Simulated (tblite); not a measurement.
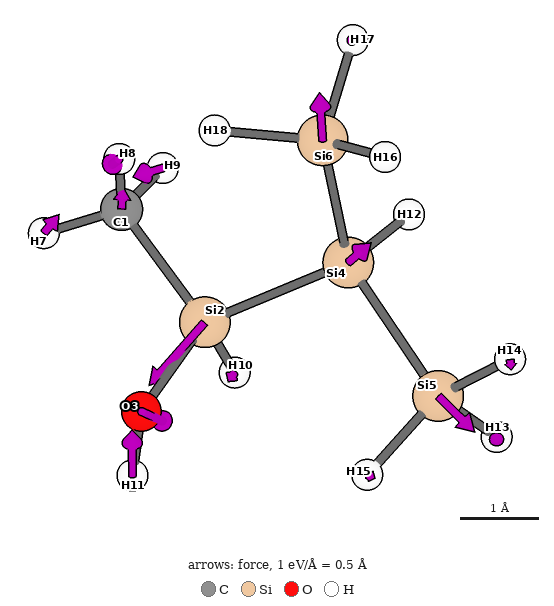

Starting geometry of CH$_{12}$OSi$_{4}$ with the computed forces as purple arrows. Style: ball-and-stick. Shown at a tilt.

Level of theory: tblite 0.8.0, GFN2-xTB geometry optimisation, gas phase. 

What follows when this structure is relaxed?

It isn't relaxed: the largest force vector, on Si2, is 2.22 eV/Å. The final displacements have little in common with the starting forces (cosine between the two patterns 0.25). H17 moves most after the best rigid fit: 0.93 Å. Largest moves by element: H 0.93 Å, O 0.35 Å, Si 0.29 Å, C 0.22 Å. Near-neighbour distances that change, for instance: Si4–Si5 2.219 → 2.327 Å, Si2–Si4 2.212 → 2.317 Å, Si2–O3 1.712 → 1.639 Å, O3–H11 0.993 → 0.953 Å. Bond angles that change, for instance: O3–Si2–Si4 114.0° → 98.3°, Si4–Si2–H10 106.9° → 120.3°, Si2–O3–H11 108.6° → 122.1°. Among other motions, groups turn about Si2–O3 by about 60°, Si4–Si6 by about 40°. After 167 geometry steps the energy has fallen by 0.772 eV.

Cost: the GFN2-xTB geometry optimisation behind this (18 atoms in its input) took 1.6 s on one thread of Arm Neoverse V1, with a peak memory of 0.18 GiB. The host was shared, so the time is rough.
